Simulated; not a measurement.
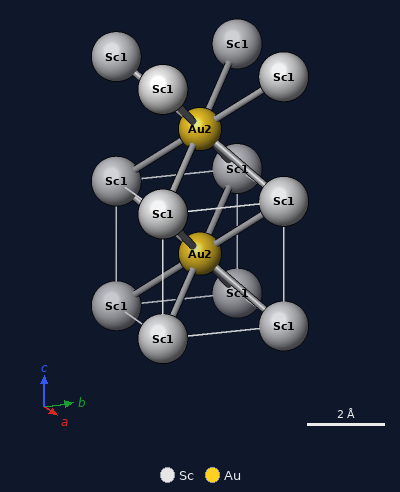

The structure (ball-and-stick view of the cell of the calculation, repeated 1 × 1 × 2, seen slightly off an axis; atoms are numbered from 1 in the order of the input). Near neighbours in the crystal (not all of them lie inside the picture): Sc has 8 Au at 2.91 Å; Au has 8 Sc at 2.91 Å.

# Single-point calculation of ScAu

ScAu (Pm-3m, 2 atoms in the cell), computed with DFT PBEsol, scalar-relativistic, plane waves, PAW, no spin polarisation.

It belongs to a series of runs on one base structure; here: volume 19.027 Å³/atom. Figures and captions count atoms from 1; the log counts them from 0 in places.

**The input**
```yaml
crystal:
  lattice:
    - [3.3635949464, 0.0, 0.0]
    - [0.0, 3.3635949464, 0.0]
    - [0.0, 0.0, 3.3635949464]
  atoms:
    - { symbol: Sc, position: [0.0, 0.0, 0.0] }
    - { symbol: Au, position: [0.5, 0.5, 0.5] }
basis:
  ecutwfc: 420
  ecutrho_ratio: 4
kpoints:
  mp_grid: { grid: [10, 10, 10] }
hamiltonian:
  xc: pbesol
scf:
  occupations: { method: gaussian, width: 0.05 }
output:
  forces: true
  stress: true
  eigenvalues: true
```

Hardware: 8 threads of Arm Neoverse V2, 24 GiB of memory available, shared host.

Launch command:
```bash
dft run input.yaml --threads 8 --pin off --max-ram 15360MiB --backend cpu --events-out ev --progress --plain --runs-dir out
```

**Log**
```
Engine: dft, aarch64-unknown-linux-gnu
Pseudopotentials: kind: paw
Pseudopotential: Sc, paw, valence charge 11, recommended cutoff 420 eV (normal), Sc.paw
Pseudopotential: Au, paw, valence charge 19, recommended cutoff 420 eV (normal), Au.paw
Functional definition: PBEsol
  exchange = pbesol_x
  correlation = pbesol_c
Crystal: 2 atoms, lattice volume = 38.055 Å³
Basis set: ecut = 420 eV, 739 PW (Γ), exchange–correlation on 48×48×48 points (8 copies of the dense FFT grid, shifted against one another)
Bands: 19, of which v1, the nominal top of the filled ones, is band 15 counted from 1 (14 counted from 0)
Symmetry: 48 space group operations
Space group: Pm-3m (ITA 221), of the structure as read, at distance tolerance 3.4e-5 Å
k-points: 56 of 1000
Non-local potential: Sc, projectors of the file, l = 0: 3, l = 1: 2, l = 2: 3, l = 3: 1
Non-local potential: Au, projectors of the file, l = 0: 3, l = 1: 2, l = 2: 2, l = 3: 1
PAW form: soft (Blöchl's): semilocal exchange-correlation on the pseudo side does not see the compensation charge
PAW frozen core: Sc, regenerated for the run's functional, and the local potential with it (the file was generated under x = pbe(κ = 0.804, μ = 0.2195149727645171), c = pbe(β = 0.06672455060314922))
PAW frozen core: Au, regenerated for the run's functional, and the local potential with it (the file was generated under x = pbe(κ = 0.804, μ = 0.2195149727645171), c = pbe(β = 0.06672455060314922))
PAW one-centre angular grid: Sc, 590 points (default); XC on 64 Gauss nodes
PAW one-centre angular grid: Au, 590 points (default); XC on 64 Gauss nodes
Initial density: superposition of atomic densities (neutral atoms: chi_scale 0, normalization atom), corrected by the library's trained network
Initial wavefunctions: pseudopotential atomic-orbital guess
Functional: x = pbesol(κ = 0.804, μ = 0.12345679012345678), c = pbesol(β = 0.046)
SCF iter   1: F=—  HF=-15120.120393 eV  |F-HF|=—  |Δ(HF+E_count)|=         —  Δρ=7.10e-3  dr2=2.37e-2  ethr=1.77e-3  ⟨swp⟩=3.9  Hψ=4155  notcnv=0
preconditioner: auto → none  [metal: Δε(μ)=0.027 eV  Ē_g=6.111 eV  σ=0.050 eV  W_gap=0.28  n_scr=6 (ndim 8)  ℏωp=22.5 eV  f_vac=0.000  D(μ)=2.34/eV (n_scr^D=26)  sad-step TF]
SCF iter   2: F=—  HF=-15120.115561 eV  |F-HF|=—  |Δ(HF+E_count)|=   4.83e-3  Δρ=3.99e-3  dr2=8.87e-3  ethr=7.91e-5  ⟨swp⟩=2.0  Hψ=1714  notcnv=0  defer=11
SCF iter   3: F=—  HF=-15120.112814 eV  |F-HF|=—  |Δ(HF+E_count)|=   2.75e-3  Δρ=6.70e-4  dr2=2.10e-4  ethr=2.96e-5  ⟨swp⟩=2.0  Hψ=1795  notcnv=0  defer=11
SCF iter   4: F=—  HF=-15120.112776 eV  |F-HF|=—  |Δ(HF+E_count)|=   3.84e-5  Δρ=1.97e-4  dr2=1.15e-5  ethr=7.00e-7  ⟨swp⟩=2.0  Hψ=1426  notcnv=0  defer=11
SCF iter   5: F=—  HF=-15120.112735 eV  |F-HF|=—  |Δ(HF+E_count)|=   4.09e-5  Δρ=4.40e-5  dr2=5.10e-7  ethr=3.84e-8  ⟨swp⟩=2.2  Hψ=1579  notcnv=0  defer=11
SCF iter   6: F=-15120.112735 eV  HF=-15120.112735 eV  |F-HF|=4.80e-9  |Δ(HF+E_count)|=   2.88e-8  Δρ=5.58e-6  dr2=9.29e-9  ethr=3.33e-10  ⟨swp⟩=5.4  Hψ=4591  notcnv=0
SCF 1 converged in 6 iterations: F = -15120.112735 eV  dr2 = 9.29e-9
  greatest PAW one-centre occupation: 1.001 electrons in one spin orbital (limit 2), on the Au atom at site 1 (counted from 0), in its partial waves of l = 0
```

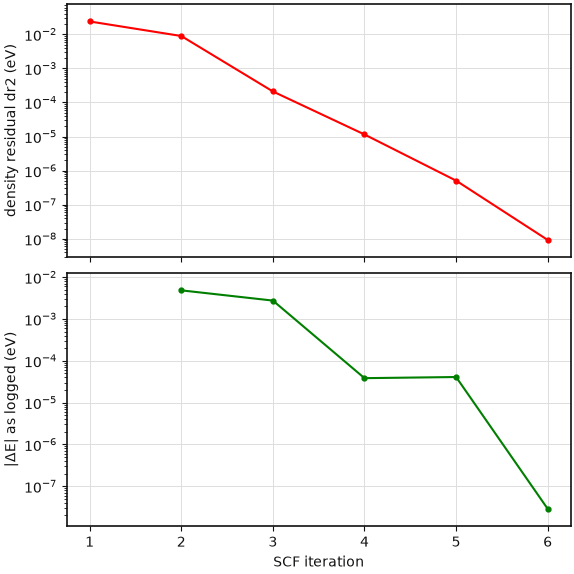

Convergence of the self-consistent field: density residual dr2 and size of the energy change against the SCF iteration. The residual falls at every step.

```
SCF converged after 6 iterations
Free energy (F): -15120.112735 eV
Harris-Foulkes:  -15120.112735 eV  (|F-HF|=4.80e-9)
Internal energy: -15120.109644 eV  (E = F + TS)
E sigma→0 (E₀):  -15120.111189 eV
Entropy (-TS):   -0.003091 eV (-1.546 meV/atom)
Fermi energy:    15.749116 eV
--- Per-component energies (eV) ---
  E_band       = -417.676685
  E_kinetic    = 865.843848
  E_local      = -2783.825324  (includes V_loc(G=0)·N_el)
  E_nonlocal   = 156.542921
  E_hartree    = 1113.167684
  E_xc         = -331.842486
  E_vxc        = -405.693108  (∫ρ·V_xc dr)
  E_paw        = -10495.597227  (= ΣΔE_a)
  E_vpaw       = -476.875863  (= ΣTr[D̂ρ^β])
  E_aug_tail   = 0.001375  (compensation charges beyond the density's cutoff)
  E_ewald      = -3644.838938
  E_core_change = 0.438504  (= ΣΔE_core)
  E_smearing   = -0.003091  (= −TS)
  E_closure    = 0.000000  (closes the sum)
  Σ components = -15120.112735   (vs F -15120.112735, Δ=0.00e0)
--- Forces (eV/Å), atoms counted from 1 ---
  atom   1  Sc    -0.00000000    -0.00000000     0.00000000
  atom   2  Au     0.00000000    -0.00000000     0.00000000
  max |Σ_I F_I| component: 9.73e-29 eV/Å
--- Stress (GPa, compression-positive) ---
       -0.615758       0.000000       0.000000
       -0.000000      -0.615758      -0.000000
        0.000000       0.000000      -0.615758
  P = ⅓ Tr σ = -0.6158 GPa (-6.158 kbar)
--- Band table (eV; the first three rows and the last of 56) ---
  k-point 0: bands = ["-90.5325", "-41.8822", "-41.8822", "-41.8822", "-34.0958", "-12.7268", "-12.7268", "-12.7268", "7.5182", "9.7716", "9.7716", "11.3619", "11.3619", "11.3619", "16.5865", "16.5865", "18.6386", "18.6386", "18.6386"]
  k-point 1: bands = ["-90.5324", "-41.8839", "-41.8821", "-41.8821", "-34.0942", "-12.7443", "-12.7258", "-12.7258", "7.6829", "9.8138", "9.8627", "11.3286", "11.3286", "11.3812", "16.5014", "16.5846", "18.3273", "18.3273", "18.5957"]
  k-point 2: bands = ["-90.5324", "-41.8882", "-41.8818", "-41.8818", "-34.0900", "-12.7898", "-12.7233", "-12.7233", "8.1484", "9.9287", "10.1293", "11.2432", "11.2432", "11.4325", "16.2747", "16.4060", "17.7324", "17.7324", "18.4827"]
  k-point 55: bands = ["-90.5316", "-41.8961", "-41.8961", "-41.8961", "-34.0529", "-12.8631", "-12.8631", "-12.8631", "10.2787", "10.2787", "10.2787", "12.2490", "12.2490", "14.1976", "14.1976", "14.1976", "17.1297", "19.0498", "19.0498"]
```

**Key numbers**

- outcome: converged
- space group (tolerance 0.01 Å): Pm-3m (221)
- electrons treated: 30
- free energy: −15120.1127 eV
- Fermi energy: 15.749 eV
- gap on the k-point mesh: none (metallic)
- pressure: −0.62 GPa
- largest force (length of the vector): under 0.001 eV/Å
- peak memory: 0.36 GiB

**Remarks**

Spin–orbit coupling is left out, which matters for Au.

The PBEsol single point behind this (2 atoms in its input) took 0.49 s (wall time) on 8 threads of Arm Neoverse V2. The machine was shared with other jobs. The program was a development build.
